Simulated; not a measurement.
## Molecular dynamics, with input and output: Si$_{3}$H$_{8}$O (part 1 of 4)

Si$_{3}$H$_{8}$O, computed with RHF/6-31G*.

It belongs to a series of runs on one base structure; here: dynamics from the highest image of the converged band. Figures and captions count atoms from 1; the log counts them from 0 in places.

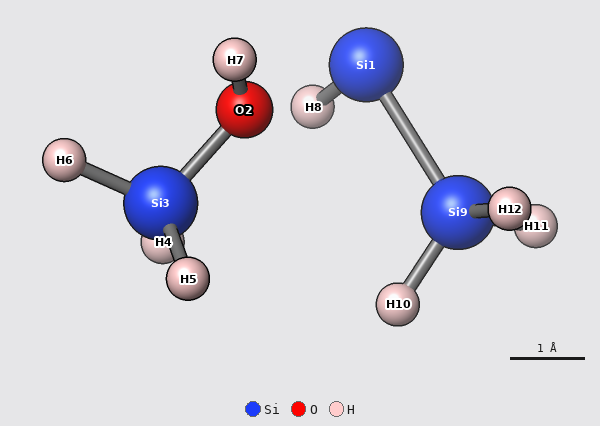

The structure as given in the input (ball-and-stick view, seen at a tilt; atoms are numbered from 1 in the order of the input).

Results in brief

| quantity | value |
| --- | --- |
| outcome | finished |
| mean temperature over the second half | 132 K |
| trajectory | 200 steps, 100 fs |
| ensemble | nve |
| temperature in the input | 300.0 K |
| time step | 0.5 fs |
| potential energy (last step) | −25748.1025 eV |
| mean-field energy (last step) | −25748.1025 eV |
| largest force (length of the vector) (last step) | 1.036 eV/Å |
| hardware | 1 thread of Intel Xeon (Sapphire Rapids), 32 GiB of memory available, shared host |
| wall time | 6.8 min |
| peak memory | 0.18 GiB |

Notes

So short a trajectory is not equilibrated.

The input
```yaml
crystal:
  periodic: [false, false, false]
  atoms:
    - { symbol: Si, position_ang: [-0.042109, 0.287786, -0.828871] }
    - { symbol: O, position_ang: [0.532768, 0.048971, 1.219453] }
    - { symbol: Si, position_ang: [-0.299072, -0.258598, 2.66845] }
    - { symbol: H, position_ang: [-1.704039, 0.050539, 2.417787] }
    - { symbol: H, position_ang: [-0.104827, -1.6622, 3.04808] }
    - { symbol: H, position_ang: [0.288504, 0.622786, 3.688409] }
    - { symbol: H, position_ang: [1.457196, 0.258969, 1.282403] }
    - { symbol: H, position_ang: [-1.357205, 0.851822, -0.357056] }
    - { symbol: Si, position_ang: [-0.83859, -1.962996, -1.008673] }
    - { symbol: H, position_ang: [-1.589495, -2.447542, 0.181923] }
    - { symbol: H, position_ang: [-1.748519, -2.083696, -2.175231] }
    - { symbol: H, position_ang: [0.263088, -2.935038, -1.218475] }
basis:
  gaussian: { orbitals: "6-31G*" }
hamiltonian:
  xc: hf
md:
  timestep: 0.5
  n_steps: 200
  ensemble: nve
  temperature: 300.0
  initial_velocities: maxwell_boltzmann
  seed: 8039
```

Launch command:
```bash
dft run input.yaml --threads 1 --pin off --max-ram 2048MiB --backend cpu --events-out ev --progress --plain --runs-dir out
```

Log
```
Engine: dft, x86_64-unknown-linux-gnu
Functional definition: HF
  exchange = exact_x
  correlation = 0
931 factors; integrals over basis functions are off by at most 6.6e-4 eV
mean field evaluation 1: about -25745.9212 eV, gradient 2.7e1 eV
mean field evaluation 2: about -25746.0087 eV, gradient 2.8e1 eV
mean field evaluation 4: about -25748.2195 eV, gradient 3.6e0 eV
mean field evaluation 8: about -25748.2743 eV, gradient 1.4e-1 eV
mean field -25748.27450375 eV, -946.2316352056 hartree, gradient 1.6e-5 eV, S^2 0.000000; 0 other end points of the search recorded, 0 dependent functions left out
the calculation of the forces begins
reference -25748.27450375 eV, -946.2316352056 hartree; 29, 29 occupied and 59, 59 virtual orbitals, 931 factors
md step     0: t =     0.00 fs  T =   300.0 K  F+E_penalty+E_count = -25748.27450375 eV  E_kin = 0.387780 eV  conserved = -25747.88672376 eV  (33 SCF iters)
these checks for a lower state are left out or cut short: starts, cluster_reference, orbital_swaps, neighbouring_geometries, increment
931 factors; integrals over basis functions are off by at most 6.6e-4 eV
mean field evaluation 16: about -25748.2695 eV, gradient 2.6e-4 eV
mean field -25748.26949590 eV, -946.2314511705 hartree, gradient 2.6e-5 eV, S^2 0.000000; 0 other end points of the search recorded, 0 dependent functions left out
the calculation of the forces begins
reference -25748.26949590 eV, -946.2314511705 hartree; 29, 29 occupied and 59, 59 virtual orbitals, 931 factors
md step     1: t =     0.50 fs  T =   296.2 K  F+E_penalty+E_count = -25748.26949590 eV  E_kin = 0.382808 eV  conserved = -25747.88668753 eV  (30 SCF iters)
[... from here on the SCF iterations and repeated set-up lines of each step are left out, up to the last step ...]
md step     2: t =     1.00 fs  T =   285.1 K  F+E_penalty+E_count = -25748.25505449 eV  E_kin = 0.368482 eV  conserved = -25747.88657298 eV  (25 SCF iters)
md step     3: t =     1.50 fs  T =   268.1 K  F+E_penalty+E_count = -25748.23301318 eV  E_kin = 0.346609 eV  conserved = -25747.88640411 eV  (25 SCF iters)
md step     4: t =     2.00 fs  T =   247.4 K  F+E_penalty+E_count = -25748.20606704 eV  E_kin = 0.319853 eV  conserved = -25747.88621367 eV  (25 SCF iters)
md step     5: t =     2.50 fs  T =   225.3 K  F+E_penalty+E_count = -25748.17724827 eV  E_kin = 0.291212 eV  conserved = -25747.88603631 eV  (25 SCF iters)
md step     6: t =     3.00 fs  T =   203.8 K  F+E_penalty+E_count = -25748.14937751 eV  E_kin = 0.263477 eV  conserved = -25747.88590005 eV  (25 SCF iters)
md step     7: t =     3.50 fs  T =   184.7 K  F+E_penalty+E_count = -25748.12462126 eV  E_kin = 0.238801 eV  conserved = -25747.88582075 eV  (25 SCF iters)
md step     8: t =     4.00 fs  T =   169.0 K  F+E_penalty+E_count = -25748.10424241 eV  E_kin = 0.218443 eV  conserved = -25747.88579917 eV  (25 SCF iters)
md step     9: t =     4.50 fs  T =   156.9 K  F+E_penalty+E_count = -25748.08857804 eV  E_kin = 0.202752 eV  conserved = -25747.88582605 eV  (25 SCF iters)
md step    10: t =     5.00 fs  T =   148.0 K  F+E_penalty+E_count = -25748.07719940 eV  E_kin = 0.191315 eV  conserved = -25747.88588425 eV  (25 SCF iters)
md step    11: t =     5.50 fs  T =   141.7 K  F+E_penalty+E_count = -25748.06918107 eV  E_kin = 0.183225 eV  conserved = -25747.88595608 eV  (25 SCF iters)
md step    12: t =     6.00 fs  T =   137.2 K  F+E_penalty+E_count = -25748.06337893 eV  E_kin = 0.177351 eV  conserved = -25747.88602842 eV  (25 SCF iters)
md step    13: t =     6.50 fs  T =   133.5 K  F+E_penalty+E_count = -25748.05865101 eV  E_kin = 0.172560 eV  conserved = -25747.88609089 eV  (25 SCF iters)
md step    14: t =     7.00 fs  T =   129.9 K  F+E_penalty+E_count = -25748.05402512 eV  E_kin = 0.167891 eV  conserved = -25747.88613389 eV  (25 SCF iters)
md step    15: t =     7.50 fs  T =   125.9 K  F+E_penalty+E_count = -25748.04885482 eV  E_kin = 0.162709 eV  conserved = -25747.88614561 eV  (25 SCF iters)
md step    16: t =     8.00 fs  T =   121.4 K  F+E_penalty+E_count = -25748.04300191 eV  E_kin = 0.156887 eV  conserved = -25747.88611442 eV  (25 SCF iters)
md step    17: t =     8.50 fs  T =   116.8 K  F+E_penalty+E_count = -25748.03701050 eV  E_kin = 0.150975 eV  conserved = -25747.88603532 eV  (25 SCF iters)
md step    18: t =     9.00 fs  T =   113.1 K  F+E_penalty+E_count = -25748.03216694 eV  E_kin = 0.146248 eV  conserved = -25747.88591903 eV  (25 SCF iters)
md step    19: t =     9.50 fs  T =   111.8 K  F+E_penalty+E_count = -25748.03032429 eV  E_kin = 0.144530 eV  conserved = -25747.88579398 eV  (26 SCF iters)
md step    20: t =    10.00 fs  T =   114.3 K  F+E_penalty+E_count = -25748.03345693 eV  E_kin = 0.147758 eV  conserved = -25747.88569927 eV  (26 SCF iters)
md step    21: t =    10.50 fs  T =   121.8 K  F+E_penalty+E_count = -25748.04304727 eV  E_kin = 0.157375 eV  conserved = -25747.88567245 eV  (26 SCF iters)
md step    22: t =    11.00 fs  T =   134.4 K  F+E_penalty+E_count = -25748.05950625 eV  E_kin = 0.173772 eV  conserved = -25747.88573402 eV  (27 SCF iters)
md step    23: t =    11.50 fs  T =   151.6 K  F+E_penalty+E_count = -25748.08185316 eV  E_kin = 0.195974 eV  conserved = -25747.88587919 eV  (26 SCF iters)
md step    24: t =    12.00 fs  T =   171.5 K  F+E_penalty+E_count = -25748.10778675 eV  E_kin = 0.221708 eV  conserved = -25747.88607868 eV  (26 SCF iters)
md step    25: t =    12.50 fs  T =   191.7 K  F+E_penalty+E_count = -25748.13413585 eV  E_kin = 0.247847 eV  conserved = -25747.88628847 eV  (34 SCF iters)
md step    26: t =    13.00 fs  T =   209.7 K  F+E_penalty+E_count = -25748.15754213 eV  E_kin = 0.271078 eV  conserved = -25747.88646388 eV  (26 SCF iters)
md step    27: t =    13.50 fs  T =   223.3 K  F+E_penalty+E_count = -25748.17515972 eV  E_kin = 0.288587 eV  conserved = -25747.88657280 eV  (26 SCF iters)
md step    28: t =    14.00 fs  T =   231.0 K  F+E_penalty+E_count = -25748.18517147 eV  E_kin = 0.298569 eV  conserved = -25747.88660269 eV  (26 SCF iters)
md step    29: t =    14.50 fs  T =   232.4 K  F+E_penalty+E_count = -25748.18700661 eV  E_kin = 0.300447 eV  conserved = -25747.88655973 eV  (26 SCF iters)
md step    30: t =    15.00 fs  T =   228.1 K  F+E_penalty+E_count = -25748.18125942 eV  E_kin = 0.294796 eV  conserved = -25747.88646347 eV  (26 SCF iters)
md step    31: t =    15.50 fs  T =   219.0 K  F+E_penalty+E_count = -25748.16939854 eV  E_kin = 0.283062 eV  conserved = -25747.88633689 eV  (26 SCF iters)
md step    32: t =    16.00 fs  T =   206.7 K  F+E_penalty+E_count = -25748.15340486 eV  E_kin = 0.267204 eV  conserved = -25747.88620117 eV  (26 SCF iters)
md step    33: t =    16.50 fs  T =   192.9 K  F+E_penalty+E_count = -25748.13543639 eV  E_kin = 0.249364 eV  conserved = -25747.88607191 eV  (26 SCF iters)
md step    34: t =    17.00 fs  T =   179.2 K  F+E_penalty+E_count = -25748.11756230 eV  E_kin = 0.231600 eV  conserved = -25747.88596253 eV  (26 SCF iters)
md step    35: t =    17.50 fs  T =   166.8 K  F+E_penalty+E_count = -25748.10154113 eV  E_kin = 0.215656 eV  conserved = -25747.88588524 eV  (27 SCF iters)
md step    36: t =    18.00 fs  T =   156.9 K  F+E_penalty+E_count = -25748.08862015 eV  E_kin = 0.202770 eV  conserved = -25747.88585007 eV  (27 SCF iters)
md step    37: t =    18.50 fs  T =   149.7 K  F+E_penalty+E_count = -25748.07936667 eV  E_kin = 0.193503 eV  conserved = -25747.88586400 eV  (25 SCF iters)
md step    38: t =    19.00 fs  T =   145.2 K  F+E_penalty+E_count = -25748.07357019 eV  E_kin = 0.187646 eV  conserved = -25747.88592441 eV  (25 SCF iters)
md step    39: t =    19.50 fs  T =   142.6 K  F+E_penalty+E_count = -25748.07028369 eV  E_kin = 0.184264 eV  conserved = -25747.88601923 eV  (25 SCF iters)
md step    40: t =    20.00 fs  T =   140.7 K  F+E_penalty+E_count = -25748.06802907 eV  E_kin = 0.181904 eV  conserved = -25747.88612491 eV  (25 SCF iters)
md step    41: t =    20.50 fs  T =   138.4 K  F+E_penalty+E_count = -25748.06516513 eV  E_kin = 0.178952 eV  conserved = -25747.88621287 eV  (25 SCF iters)
md step    42: t =    21.00 fs  T =   134.7 K  F+E_penalty+E_count = -25748.06034215 eV  E_kin = 0.174087 eV  conserved = -25747.88625564 eV  (25 SCF iters)
md step    43: t =    21.50 fs  T =   129.0 K  F+E_penalty+E_count = -25748.05293293 eV  E_kin = 0.166698 eV  conserved = -25747.88623516 eV  (25 SCF iters)
md step    44: t =    22.00 fs  T =   121.6 K  F+E_penalty+E_count = -25748.04330689 eV  E_kin = 0.157156 eV  conserved = -25747.88615089 eV  (26 SCF iters)
md step    45: t =    22.50 fs  T =   113.6 K  F+E_penalty+E_count = -25748.03283490 eV  E_kin = 0.146815 eV  conserved = -25747.88601991 eV  (25 SCF iters)
md step    46: t =    23.00 fs  T =   106.6 K  F+E_penalty+E_count = -25748.02360349 eV  E_kin = 0.137728 eV  conserved = -25747.88587505 eV  (25 SCF iters)
md step    47: t =    23.50 fs  T =   102.2 K  F+E_penalty+E_count = -25748.01790407 eV  E_kin = 0.132151 eV  conserved = -25747.88575306 eV  (26 SCF iters)
md step    48: t =    24.00 fs  T =   102.1 K  F+E_penalty+E_count = -25748.01766132 eV  E_kin = 0.131977 eV  conserved = -25747.88568395 eV  (26 SCF iters)
md step    49: t =    24.50 fs  T =   107.0 K  F+E_penalty+E_count = -25748.02396986 eV  E_kin = 0.138287 eV  conserved = -25747.88568297 eV  (26 SCF iters)
md step    50: t =    25.00 fs  T =   116.9 K  F+E_penalty+E_count = -25748.03685798 eV  E_kin = 0.151109 eV  conserved = -25747.88574892 eV  (27 SCF iters)
md step    51: t =    25.50 fs  T =   131.1 K  F+E_penalty+E_count = -25748.05530654 eV  E_kin = 0.169440 eV  conserved = -25747.88586692 eV  (27 SCF iters)
md step    52: t =    26.00 fs  T =   148.1 K  F+E_penalty+E_count = -25748.07747686 eV  E_kin = 0.191463 eV  conserved = -25747.88601412 eV  (34 SCF iters)
md step    53: t =    26.50 fs  T =   166.2 K  F+E_penalty+E_count = -25748.10106006 eV  E_kin = 0.214894 eV  conserved = -25747.88616613 eV  (26 SCF iters)
md step    54: t =    27.00 fs  T =   183.6 K  F+E_penalty+E_count = -25748.12365439 eV  E_kin = 0.237354 eV  conserved = -25747.88630085 eV  (26 SCF iters)
md step    55: t =    27.50 fs  T =   198.6 K  F+E_penalty+E_count = -25748.14310525 eV  E_kin = 0.256702 eV  conserved = -25747.88640287 eV  (26 SCF iters)
md step    56: t =    28.00 fs  T =   209.9 K  F+E_penalty+E_count = -25748.15776357 eV  E_kin = 0.271303 eV  conserved = -25747.88646068 eV  (26 SCF iters)
md step    57: t =    28.50 fs  T =   216.8 K  F+E_penalty+E_count = -25748.16666532 eV  E_kin = 0.280196 eV  conserved = -25747.88646920 eV  (26 SCF iters)
md step    58: t =    29.00 fs  T =   219.1 K  F+E_penalty+E_count = -25748.16962180 eV  E_kin = 0.283193 eV  conserved = -25747.88642913 eV  (26 SCF iters)
md step    59: t =    29.50 fs  T =   217.3 K  F+E_penalty+E_count = -25748.16721658 eV  E_kin = 0.280869 eV  conserved = -25747.88634784 eV  (26 SCF iters)
md step    60: t =    30.00 fs  T =   212.3 K  F+E_penalty+E_count = -25748.16068964 eV  E_kin = 0.274449 eV  conserved = -25747.88624073 eV  (26 SCF iters)
md step    61: t =    30.50 fs  T =   205.5 K  F+E_penalty+E_count = -25748.15169590 eV  E_kin = 0.265566 eV  conserved = -25747.88612969 eV  (26 SCF iters)
md step    62: t =    31.00 fs  T =   198.0 K  F+E_penalty+E_count = -25748.14196435 eV  E_kin = 0.255926 eV  conserved = -25747.88603802 eV  (26 SCF iters)
md step    63: t =    31.50 fs  T =   191.0 K  F+E_penalty+E_count = -25748.13293368 eV  E_kin = 0.246950 eV  conserved = -25747.88598335 eV  (26 SCF iters)
md step    64: t =    32.00 fs  T =   185.3 K  F+E_penalty+E_count = -25748.12546966 eV  E_kin = 0.239496 eV  conserved = -25747.88597371 eV  (27 SCF iters)
md step    65: t =    32.50 fs  T =   180.8 K  F+E_penalty+E_count = -25748.11974107 eV  E_kin = 0.233736 eV  conserved = -25747.88600517 eV  (27 SCF iters)
md step    66: t =    33.00 fs  T =   177.3 K  F+E_penalty+E_count = -25748.11527679 eV  E_kin = 0.229211 eV  conserved = -25747.88606534 eV  (28 SCF iters)
md step    67: t =    33.50 fs  T =   174.1 K  F+E_penalty+E_count = -25748.11115678 eV  E_kin = 0.225019 eV  conserved = -25747.88613809 eV  (26 SCF iters)
md step    68: t =    34.00 fs  T =   170.2 K  F+E_penalty+E_count = -25748.10626685 eV  E_kin = 0.220060 eV  conserved = -25747.88620713 eV  (27 SCF iters)
md step    69: t =    34.50 fs  T =   165.0 K  F+E_penalty+E_count = -25748.09956056 eV  E_kin = 0.213303 eV  conserved = -25747.88625713 eV  (27 SCF iters)
md step    70: t =    35.00 fs  T =   157.8 K  F+E_penalty+E_count = -25748.09030232 eV  E_kin = 0.204028 eV  conserved = -25747.88627463 eV  (26 SCF iters)
md step    71: t =    35.50 fs  T =   148.6 K  F+E_penalty+E_count = -25748.07827746 eV  E_kin = 0.192028 eV  conserved = -25747.88624943 eV  (25 SCF iters)
md step    72: t =    36.00 fs  T =   137.5 K  F+E_penalty+E_count = -25748.06394719 eV  E_kin = 0.177770 eV  conserved = -25747.88617758 eV  (26 SCF iters)
md step    73: t =    36.50 fs  T =   125.7 K  F+E_penalty+E_count = -25748.04850349 eV  E_kin = 0.162439 eV  conserved = -25747.88606445 eV  (26 SCF iters)
md step    74: t =    37.00 fs  T =   114.4 K  F+E_penalty+E_count = -25748.03377120 eV  E_kin = 0.147843 eV  conserved = -25747.88592784 eV  (26 SCF iters)
md step    75: t =    37.50 fs  T =   105.3 K  F+E_penalty+E_count = -25748.02192068 eV  E_kin = 0.136124 eV  conserved = -25747.88579697 eV  (26 SCF iters)
md step    76: t =    38.00 fs  T =   100.0 K  F+E_penalty+E_count = -25748.01501203 eV  E_kin = 0.129306 eV  conserved = -25747.88570565 eV  (26 SCF iters)
md step    77: t =    38.50 fs  T =    99.6 K  F+E_penalty+E_count = -25748.01447153 eV  E_kin = 0.128790 eV  conserved = -25747.88568194 eV  (26 SCF iters)
md step    78: t =    39.00 fs  T =   104.4 K  F+E_penalty+E_count = -25748.02066059 eV  E_kin = 0.134923 eV  conserved = -25747.88573736 eV  (34 SCF iters)
md step    79: t =    39.50 fs  T =   113.6 K  F+E_penalty+E_count = -25748.03270152 eV  E_kin = 0.146841 eV  conserved = -25747.88586084 eV  (26 SCF iters)
md step    80: t =    40.00 fs  T =   125.8 K  F+E_penalty+E_count = -25748.04864942 eV  E_kin = 0.162628 eV  conserved = -25747.88602154 eV  (25 SCF iters)
md step    81: t =    40.50 fs  T =   139.1 K  F+E_penalty+E_count = -25748.06596835 eV  E_kin = 0.179788 eV  conserved = -25747.88618012 eV  (25 SCF iters)
md step    82: t =    41.00 fs  T =   151.5 K  F+E_penalty+E_count = -25748.08214594 eV  E_kin = 0.195844 eV  conserved = -25747.88630196 eV  (25 SCF iters)
md step    83: t =    41.50 fs  T =   161.6 K  F+E_penalty+E_count = -25748.09523638 eV  E_kin = 0.208869 eV  conserved = -25747.88636766 eV  (25 SCF iters)
md step    84: t =    42.00 fs  T =   168.5 K  F+E_penalty+E_count = -25748.10416970 eV  E_kin = 0.217793 eV  conserved = -25747.88637623 eV  (25 SCF iters)
md step    85: t =    42.50 fs  T =   172.1 K  F+E_penalty+E_count = -25748.10877768 eV  E_kin = 0.222437 eV  conserved = -25747.88634069 eV  (25 SCF iters)
md step    86: t =    43.00 fs  T =   172.8 K  F+E_penalty+E_count = -25748.10959706 eV  E_kin = 0.223317 eV  conserved = -25747.88628022 eV  (25 SCF iters)
md step    87: t =    43.50 fs  T =   171.2 K  F+E_penalty+E_count = -25748.10756942 eV  E_kin = 0.221357 eV  conserved = -25747.88621247 eV  (25 SCF iters)
md step    88: t =    44.00 fs  T =   168.3 K  F+E_penalty+E_count = -25748.10375684 eV  E_kin = 0.217607 eV  conserved = -25747.88615018 eV  (25 SCF iters)
md step    89: t =    44.50 fs  T =   164.8 K  F+E_penalty+E_count = -25748.09914322 eV  E_kin = 0.213045 eV  conserved = -25747.88609867 eV  (25 SCF iters)
md step    90: t =    45.00 fs  T =   161.3 K  F+E_penalty+E_count = -25748.09454215 eV  E_kin = 0.208483 eV  conserved = -25747.88605876 eV  (25 SCF iters)
md step    91: t =    45.50 fs  T =   158.2 K  F+E_penalty+E_count = -25748.09057508 eV  E_kin = 0.204543 eV  conserved = -25747.88603163 eV  (25 SCF iters)
md step    92: t =    46.00 fs  T =   156.0 K  F+E_penalty+E_count = -25748.08765699 eV  E_kin = 0.201636 eV  conserved = -25747.88602089 eV  (25 SCF iters)
md step    93: t =    46.50 fs  T =   154.7 K  F+E_penalty+E_count = -25748.08594189 eV  E_kin = 0.199909 eV  conserved = -25747.88603295 eV  (25 SCF iters)
md step    94: t =    47.00 fs  T =   154.1 K  F+E_penalty+E_count = -25748.08522281 eV  E_kin = 0.199148 eV  conserved = -25747.88607437 eV  (25 SCF iters)
md step    95: t =    47.50 fs  T =   153.7 K  F+E_penalty+E_count = -25748.08484159 eV  E_kin = 0.198698 eV  conserved = -25747.88614397 eV  (25 SCF iters)
md step    96: t =    48.00 fs  T =   152.8 K  F+E_penalty+E_count = -25748.08371286 eV  E_kin = 0.197484 eV  conserved = -25747.88622883 eV  (25 SCF iters)
md step    97: t =    48.50 fs  T =   150.3 K  F+E_penalty+E_count = -25748.08053346 eV  E_kin = 0.194230 eV  conserved = -25747.88630395 eV  (25 SCF iters)
md step    98: t =    49.00 fs  T =   145.3 K  F+E_penalty+E_count = -25748.07416710 eV  E_kin = 0.187826 eV  conserved = -25747.88634095 eV  (25 SCF iters)
md step    99: t =    49.50 fs  T =   137.5 K  F+E_penalty+E_count = -25748.06408027 eV  E_kin = 0.177761 eV  conserved = -25747.88631909 eV  (25 SCF iters)
md step   100: t =    50.00 fs  T =   127.2 K  F+E_penalty+E_count = -25748.05065670 eV  E_kin = 0.164421 eV  conserved = -25747.88623540 eV  (26 SCF iters)
md step   101: t =    50.50 fs  T =   115.4 K  F+E_penalty+E_count = -25748.03524249 eV  E_kin = 0.149137 eV  conserved = -25747.88610562 eV  (25 SCF iters)
md step   102: t =    51.00 fs  T =   103.6 K  F+E_penalty+E_count = -25748.01988480 eV  E_kin = 0.133922 eV  conserved = -25747.88596288 eV  (25 SCF iters)
```
